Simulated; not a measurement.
**SnO2 monolayer (1T): relaxing the cell for a phonon run**

Wanted: the relaxed cell of SnO2 monolayer (1T).

Main program and level: unnamed code; DFT PBE, scalar-relativistic, plane waves, PAW.

## (1) The starting structure

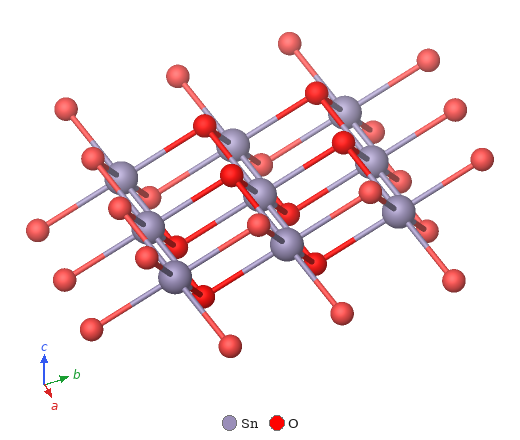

The starting structure, seen from a free direction (tin purple, oxygen red). 2×2×1 cells are drawn. Some periodic images of atoms are drawn too.

The cell holds 3 atoms: 1 Sn and 2 O. Cell: a = 3.320 Å, b = 3.320 Å, c = 20.000 Å, α = 90.0°, β = 90.0°, γ = 120.0°. Vacuum lies along c.

## (2) Probe on a coarse mesh

First a cheap look: the gap decides the mesh and the occupations, the pressure tells how far the cell has to move.

The program solves this slab on a cell height of its own, 28.3 Å, in place of the one typed.

input.yaml reads:

```yaml
crystal:
  lattice:
    - [3.32, 0.0, 0.0]
    - [-1.66, 2.8752, 0.0]
    - [0.0, 0.0, 20.0]
  atoms:
    - { symbol: Sn, position: [0.0, 0.0, 0.5] }
    - { symbol: O, position: [0.333333, 0.666667, 0.55635] }
    - { symbol: O, position: [0.666667, 0.333333, 0.44365] }
  periodic: [true, true, false]
kpoints:
  mp_grid: { grid: [6, 6, 1] }
hamiltonian:
  xc: pbe
scf:
  occupations: { method: gaussian, width: 0.1 }
output:
  forces: true
  stress: true
  eigenvalues: true
```

On the command line:

```
dft run input.yaml --threads 8 --pin off --max-ram 14336MiB --backend cpu --events-out ev --progress --plain --runs-dir out
```

Numbers of over 12 decimals in the logs are rounded to 6 here.

The program printed:

```text
[...]
--- Band table (eV; the first three rows and the last of 7) ---
  k-point 0: bands = [... 9 lower, -9.4031, -9.0862, -9.0862, -8.8764, -6.4990, -3.3688, -0.2601, -0.2097]
  k-point 1: bands = [... 9 lower, -9.8564, -9.4987, -8.9492, -8.7141, -5.5913, -2.4504, -0.0758, 0.2840]
  k-point 2: bands = [... 9 lower, -10.4888, -9.7189, -8.9057, -8.6483, -4.5432, -1.8571, 0.1785, 1.6083]
  k-point 6: bands = [... 9 lower, -11.5827, -10.7680, -8.7341, -8.7341, -3.6946, 0.1240, 0.1240, 0.7767]
[key lines of the parts left out:]
SCF converged after 7 iterations
Free energy (F): -7158.177888 eV
Fermi energy:    -7.539684 eV
P = ½ c Tr σ = -7.3421 N/m
```

Elapsed: 1.5 s, on 8 threads of Arm Neoverse N1, shared host; peak memory 0.53 GiB.

A gap read on the k-mesh alone can miss the band edges.

Numbers from this step:

```yaml
gap_on_the_k_mesh: 2.093 eV
direct_gap_on_mesh: 2.377 eV
area_per_atom: 3.182 Å²
```

The coarse mesh shows a gap of 2.09 eV.

## (3) Coarse relaxation

The start is far from rest, so a relaxation with loose tolerances brings it close first.

The program solves this slab on a cell height of its own, 28.3 Å, in place of the one typed.

input.yaml, as its differences from that of step 2:

```diff
@@ -11,3 +11,3 @@
 kpoints:
-  mp_grid: { grid: [6, 6, 1] }
+  mp_grid: { grid: [9, 9, 1] }
 hamiltonian:
@@ -20 +20,6 @@
   eigenvalues: true
+relax:
+  adjacent_minimum: "off"
+  f_tol: 0.05
+  max_steps: 80
+  cell: { stress_2d_tol: 0.02 }
```

The program printed:

```text
[...]
Crystal: 3 atoms, lattice volume = 270.219 Å³
Basis set: ecut = 420 eV, 5375 PW (Γ), exchange–correlation on 48×48×384 points (8 copies of the dense FFT grid, shifted against one another)
Bands: 17, of which v1, the nominal top of the filled ones, is band 13 counted from 1 (12 counted from 0)
Symmetry: 12 space group operations
[...]
F+E_penalty+E_count = -7158.52140856 eV   max|allowed force component| = 7.301e-4 eV/Å   (the final SCF, on the basis selected at the relaxed cell)
  cell:  # Å, volume = 255.4017 Å³
    - [3.227691, 0.0, 0]
    - [-1.613846, 2.795263, 0]
    - [0, 0, 28.308]
  atoms:
    - { symbol: Sn, position: [0, 0, 0.353257] }
    - { symbol: O, position: [0.333333, 0.666667, 0.388991] }
    - { symbol: O, position: [0.666667, 0.333333, 0.317523] }
[key lines of the parts left out:]
SCF converged after 6 iterations
Free energy (F): -7158.521409 eV
Fermi energy:    -7.011501 eV
P = ½ c Tr σ = -0.0050 N/m
```

Wall time 9.7 s (8 threads); peak memory 0.64 GiB.

Step by step:

| step | energy less that of the first step (eV) | largest force component (eV/Å) | volume (Å³) |
| --- | --- | --- | --- |
| 1 | 0.0000 | 1.6888 | 270.22 |
| 2 | -0.2911 | 0.5396 | 265.23 |
| 3 | -0.3491 | 0.0043 | 257.28 |
| 4 | -0.3511 | 0.0077 | 255.60 |
| 5 | -0.3510 | 0.0002 | 255.83 |
| 6* | -0.3430 | 0.0010 | 255.83 |
| 7 | -0.3434 | 0.0007 | 255.40 |
| 8* | -0.3431 | 0.0007 | 255.40 |

Relaxation steps marked * repeat the geometry before them on a plane-wave basis chosen anew for their cell, so energy and pressure can jump there.

Forces are held to the 12 operations that the run works with; a distortion that breaks them can't arise in this run.

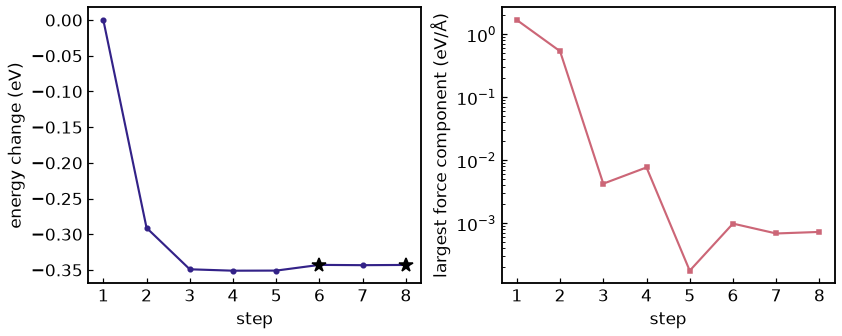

Energy and largest force along the relaxation. Stars mark steps on a basis chosen anew.

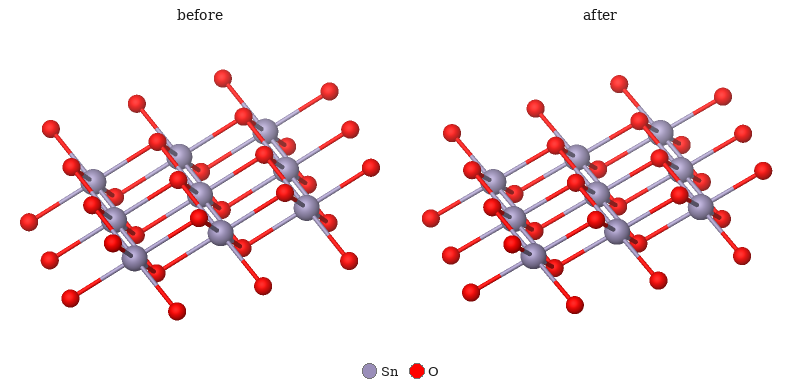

Before and after, at one scale.

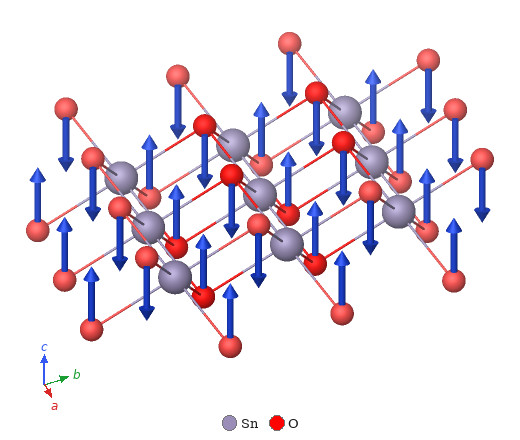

Displacements in the relaxation, exaggerated, measured against the changing cell; the longest in the cell stands for 0.12 Å. 2×2×1 cells are drawn. Some periodic images of atoms are drawn too.

| cell as run | before | after | change |
| --- | --- | --- | --- |
| a (Å) | 3.320 | 3.228 | -2.8 % |
| b (Å) | 3.320 | 3.228 | -2.8 % |

The atoms that moved most (Å, along periodic axes as changes of fractional coordinates times the final cell, across vacuum about the mean position):

| atom | dx | dy | dz | length |
| --- | --- | --- | --- | --- |
| O3 | 0.000 | 0.000 | 0.115 | 0.115 |
| O2 | 0.000 | 0.000 | -0.115 | 0.115 |

Final coordinates:

```
Sn O
1.0
     3.22769    0.00000    0.00000
    -1.61385    2.79526    0.00000
     0.00000    0.00000   28.30800
Sn O
1 2
Direct
  0.00000 0.00000 0.35326
  0.33333 0.66667 0.38899
  0.66667 0.33333 0.31752
```

This step gave:

- gap on the k-mesh: 2.619 eV
- direct gap on mesh: 3.170 eV
- area per atom: 3.007 Å²

The relaxation ends with a largest force component of 7.3e-4 eV/Å.

## (4) Bringing the structure to rest

The cell and atoms are relaxed, since residual forces and stress would shift the frequencies.

input.yaml reads:

```yaml
crystal:
  lattice:
    - [3.2276912729, 0.0, 0.0]
    - [-1.6138456364, 2.7952626379, 0.0]
    - [0.0, 0.0, 28.308]
  atoms:
    - { symbol: Sn, position: [0.0, 0.0, 0.3532570298] }
    - { symbol: O, position: [0.3333333333, 0.6666666667, 0.3889910484] }
    - { symbol: O, position: [0.6666666667, 0.3333333333, 0.3175230112] }
  periodic: [true, true, false]
kpoints:
  mp_grid: { grid: [9, 9, 1] }
hamiltonian:
  xc: pbe
scf:
  occupations: { method: gaussian, width: 0.02 }
output:
  forces: true
  stress: true
  eigenvalues: true
  write_density: true
  write_potential: true
  elf: true
  volumetric_format: npy
relax:
  adjacent_minimum: "off"
  f_tol: 0.005
  max_steps: 80
  cell: { stress_2d_tol: 0.02 }
```

The program printed:

```text
[...]
Crystal: 3 atoms, lattice volume = 255.402 Å³
Basis set: ecut = 420 eV, 5075 PW (Γ), exchange–correlation on 48×48×384 points (8 copies of the dense FFT grid, shifted against one another)
Bands: 17, of which v1, the nominal top of the filled ones, is band 13 counted from 1 (12 counted from 0)
[... 1 set-up line as in the run before ...]
[...]
k-points: 12 of 81
[...]
SCF iter   1: F=—  HF=-7158.521439 eV  |F-HF|=—  |Δ(HF+E_count)|=         —  Δρ=1.23e-3  dr2=2.52e-3  ethr=1.77e-3  ⟨swp⟩=12.7  Hψ=1817  notcnv=0
[...]
SCF iter   9: F=-7158.521409 eV  HF=-7158.521409 eV  |F-HF|=2.27e-11  |Δ(HF+E_count)|=  7.73e-11  Δρ=1.15e-8  dr2=4.66e-13  ethr=1.00e-12  ⟨swp⟩=9.2  Hψ=1388  notcnv=0
SCF 1 converged in 9 iterations: F = -7158.521409 eV  dr2 = 4.66e-13
[...]
relax step   1: F+E_penalty+E_count = -7158.52140856 eV  Δ(F+E_penalty+E_count) = +0.000e0 eV  max|allowed force component| = 7.320e-4 eV/Å  Δτ_max = 0.0000 Å  P = -0.005 N/m  Ω = 255.402 Å³  fix = [c, alpha, beta]  reactions: c +0.000 N/m  (9 SCF iters, accepted)
[...]
SCF iter   1: F=—  HF=-7158.521410 eV  |F-HF|=—  |Δ(HF+E_count)|=         —  Δρ=5.45e-7  dr2=7.32e-10  ethr=1.14e-7  ⟨swp⟩=6.4  Hψ=2920  notcnv=0
eigensolver tolerance schedule: the retry pair's looser diagonalisation over-reported the residual by 40627.31 of it (diagonalisation noise at an unbounded share of the residual, at the tolerance the schedule requests for it); recorded, not acted on — ethr = c·dr2/N_el stays at c = 1.0e-1
[...]
SCF iter   2: F=—  HF=-7158.521409 eV  |F-HF|=—  |Δ(HF+E_count)|=   1.05e-6  Δρ=7.12e-7  dr2=1.15e-9  ethr=2.82e-12  ⟨swp⟩=7.2  Hψ=937  notcnv=0
[...]
SCF iter   9: F=-7158.521409 eV  HF=-7158.521409 eV  |F-HF|=3.37e-11  |Δ(HF+E_count)|=  1.64e-11  Δρ=3.13e-8  dr2=2.37e-12  ethr=1.00e-12  ⟨swp⟩=11.2  Hψ=1384  notcnv=0
SCF 2 converged in 9 iterations: F = -7158.521409 eV  dr2 = 2.37e-12
relax step   2: F+E_penalty+E_count = -7158.52140856 eV  Δ(F+E_penalty+E_count) = -5.457e-11 eV  max|allowed force component| = 7.296e-4 eV/Å  Δτ_max = 0.0000 Å  P = -0.005 N/m  Ω = 255.402 Å³  fix = [c, alpha, beta]  reactions: c +0.000 N/m  stress off target by 4.98e-3 N/m on what of the cell is left free  SCF on the basis re-selected at this cell (its energy is not comparable with the rows above)  (9 SCF iters)
basis re-selected at this cell: Δ(F+E_penalty+E_count) = -5.457e-11 eV, ΔP = -0.000 N/m vs the last step (what re-selecting the basis moved, of the pressure what is left beyond the Pulay correction that the steps carried, after the strain that the cell walked since its last selection, with what the two solves' SCF thresholds leave and, on support functions, any second-order correction that the steps lacked; it is no  [...]
WARN: The output density's exchange-correlation potential varies sharply where the density is thin. Do not read a vacuum level from v_tot or v_xc, or from such a field of the output density. On a cell that repeats whose density bears no net charge and no dipole along the vacuum's axis use v_es (v_loc + v_h of the components); under efield.dipole_correction with no amplitude use v_es + v_field, which holds any externa [...]
SCF converged after 9 iterations
Free energy (F): -7158.521409 eV
[...]
Internal energy: -7158.521409 eV  (E = F + TS)
E sigma→0 (E₀):  -7158.521409 eV
Fermi energy:    -7.014790 eV
[...]
--- Forces (eV/Å), atoms counted from 1 ---
  atom   1  Sn     0.00000000     0.00000000     0.00000000
  atom   2  O      0.00000000    -0.00000000     0.00072958
  atom   3  O      0.00000000     0.00000000    -0.00072958
  max |Σ_I F_I| component: 2.78e-17 eV/Å
--- 2D stress c σ (N/m, compression-positive) ---
       -0.004977       0.000000       0.000000
        0.000000      -0.004977       0.000000
        0.000000       0.000000       0.000000
  P = ½ c Tr σ = -0.0050 N/m
--- Band table (eV; the first three rows and the last of 12) ---
  k-point 0: bands = [... 9 lower, -9.4743, -9.0392, -9.0392, -8.8757, -5.7055, -2.5646, -0.2252, -0.2132]
  k-point 1: bands = [... 9 lower, -9.7825, -9.3357, -8.9029, -8.6196, -5.1255, -2.1445, -0.0458, 0.0330]
  k-point 2: bands = [... 9 lower, -10.3250, -9.5480, -8.7761, -8.4930, -4.0121, -1.3627, 0.3653, 0.7687]
  k-point 11: bands = [... 9 lower, -11.8029, -10.8395, -8.4615, -8.4615, -2.0847, 1.4905, 1.9857, 1.9857]
--- Relaxed structure (1 steps of the walk, 1 accepted, 1 SCFs on fresh bases) ---
[...]
cell:  # Å, volume = 255.4017 Å³
    - [3.227691, -2.886753487961015e-11, 0.0]
    - [-1.613846, 2.795263, 0.0]
    - [0.0, 0.0, 28.308]
  atoms:
    - { symbol: Sn, position: [0.0, 0.0, 0.353257] }
    - { symbol: O, position: [0.333333, 0.666667, 0.3889910484] }
    - { symbol: O, position: [0.666667, 0.333333, 0.317523] }
```

It took 3.9 s on 8 threads; peak memory 0.63 GiB; 23 s of CPU time.

Little changed from the start: no atom moved by 0.005 Å and no cell edge by 0.1 %.

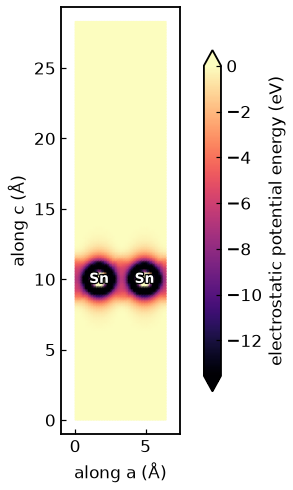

Electrostatic potential energy in the ac plane at fractional y = 0.000, with atoms of Sn within 0.2 Å of it. With pseudopotentials it is smooth inside the atoms' cores, unlike the true potential. The map starts off the cell's origin, so that atoms lie inside it.

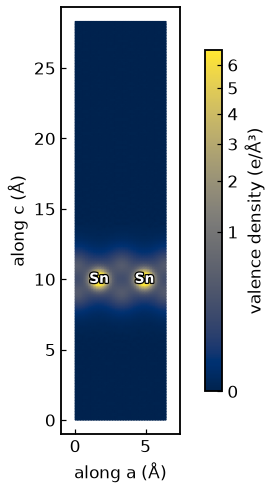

Valence density in the ac plane at fractional y = 0.000, with atoms of Sn within 0.2 Å of it. It is the smooth field of the valence electrons, not physical close to the nuclei. The map starts off the cell's origin, so that atoms lie inside it. The colour scale is stretched toward low values.

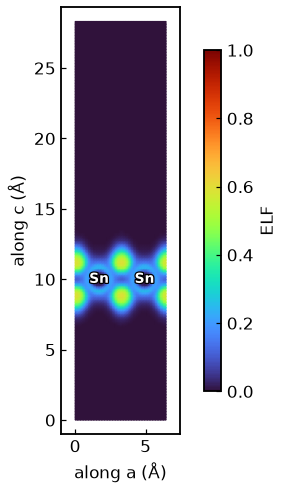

ELF in the ac plane at fractional y = 0.000, with atoms of Sn within 0.2 Å of it. It is the smooth field of the valence electrons, not physical close to the nuclei. The map starts off the cell's origin, so that atoms lie inside it.

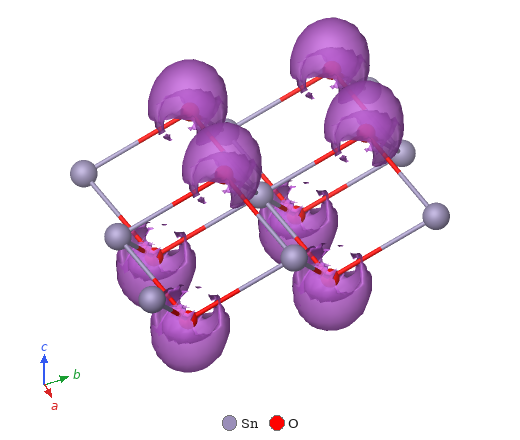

Surface of ELF = 0.8. 2×2×1 cells are drawn.

## (5) Tight relaxation

Phonons need a cell at rest on their own settings, so the relaxation is repeated with tight tolerances on forces and stress, using the mesh and the filling of the phonon run that follows.

input.yaml, the sections that differ from step 4:

```yaml
kpoints:
  mp_grid: { grid: [12, 12, 1] }
scf:
  occupations: { method: fixed }
relax:
  adjacent_minimum: "off"
  f_tol: 0.001
  max_steps: 60
  cell: { stress_2d_tol: 0.002 }
# crystal, hamiltonian, output: as in step 4
```

The program printed:

```text
[...]
Crystal: 3 atoms, lattice volume = 255.402 Å³
Basis set: ecut = 420 eV, 5075 PW (Γ), exchange–correlation on 48×48×384 points (8 copies of the dense FFT grid, shifted against one another)
Bands: 17, of which v1, the nominal top of the filled ones, is band 13 counted from 1 (12 counted from 0)
[... 1 set-up line as in the run before ...]
[...]
k-points: 19 of 144
[...]
--- Relaxed structure (2 steps of the walk, 2 accepted, 1 SCFs on fresh bases) ---
[...]
cell:  # Å, volume = 255.3755 Å³
    - [3.227526, -2.8866052568760877e-11, 0]
    - [-1.613763, 2.795119, 0]
    - [0, 0, 28.308]
  atoms:
    - { symbol: Sn, position: [0, 0, 0.3532570298] }
    - { symbol: O, position: [0.333333, 0.666667, 0.388997] }
    - { symbol: O, position: [0.666667, 0.333333, 0.317517] }
[key lines of the parts left out:]
SCF converged after 9 iterations
Free energy (F): -7158.521363 eV
Fermi energy:    -8.318952 eV
P = ½ c Tr σ = 0.0000 N/m
```

Elapsed: 6 s, on 8 threads; peak memory 0.69 GiB; 42 s of CPU time.

Little changed from the start: no atom moved by 0.005 Å and no cell edge by 0.1 %.

Numbers from this step:

- gap on the k-mesh: 2.613 eV
- direct gap on mesh: 3.171 eV

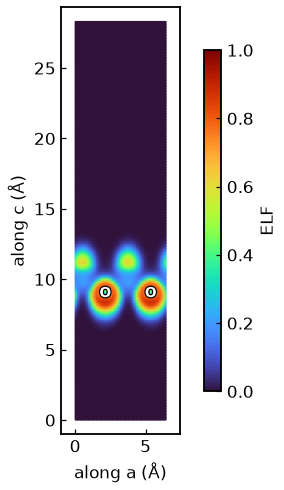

ELF in the ac plane at fractional y = 0.333, with atoms of O within 0.2 Å of it. It is the smooth field of the valence electrons, not physical close to the nuclei.

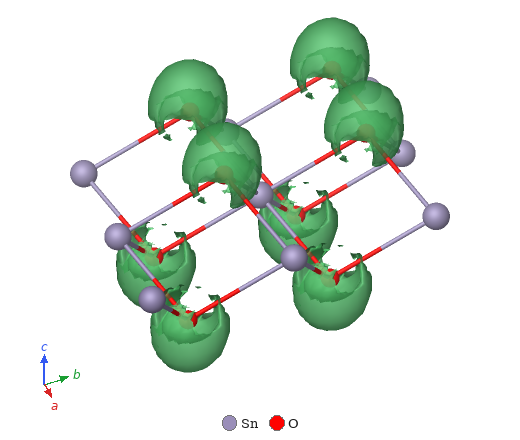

Surface of ELF = 0.8. 2×2×1 cells are drawn.

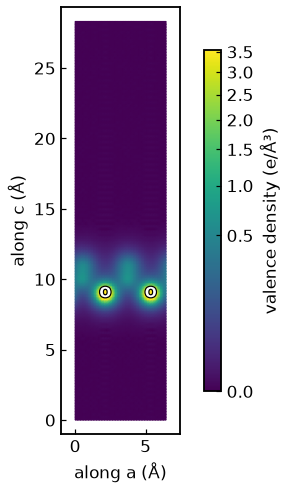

Valence density in the ac plane at fractional y = 0.333, with atoms of O within 0.2 Å of it. It is the smooth field of the valence electrons, not physical close to the nuclei. The colour scale is stretched toward low values.

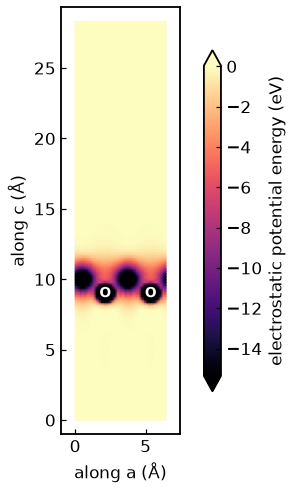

Electrostatic potential energy in the ac plane at fractional y = 0.333, with atoms of O within 0.2 Å of it. With pseudopotentials it is smooth inside the atoms' cores, unlike the true potential.

The largest force component left is 0.55 meV/Å, within the tolerances set.

## (6) What came out

```
space group after relaxation (within 0.01 Å) : P-3m1
lattice constant a                           : 3.228 Å
lattice constant b                           : 3.228 Å
area per atom                                : 3.01 Å²
gap on the k-mesh                            : 2.61 eV
```

**Reading.** The largest force component left is 0.55 meV/Å, within the tolerances set. The relaxation keeps the symmetry of its start, so it says nothing on stability against lower symmetry. Spin-orbit coupling is left out, which can matter for the heavy elements here. The starting cell was built on a prototype and not taken from a measurement.

[Logs are printed without paths, hosts, clocks, repeated set-up lines and the standing remarks that a program may print on its own settings, such as how far it seeks lower states.]

[Hosts, paths, dates, database ids (printed as entryN), source tags and the programs' standing remarks are cut or masked in the printed files.]
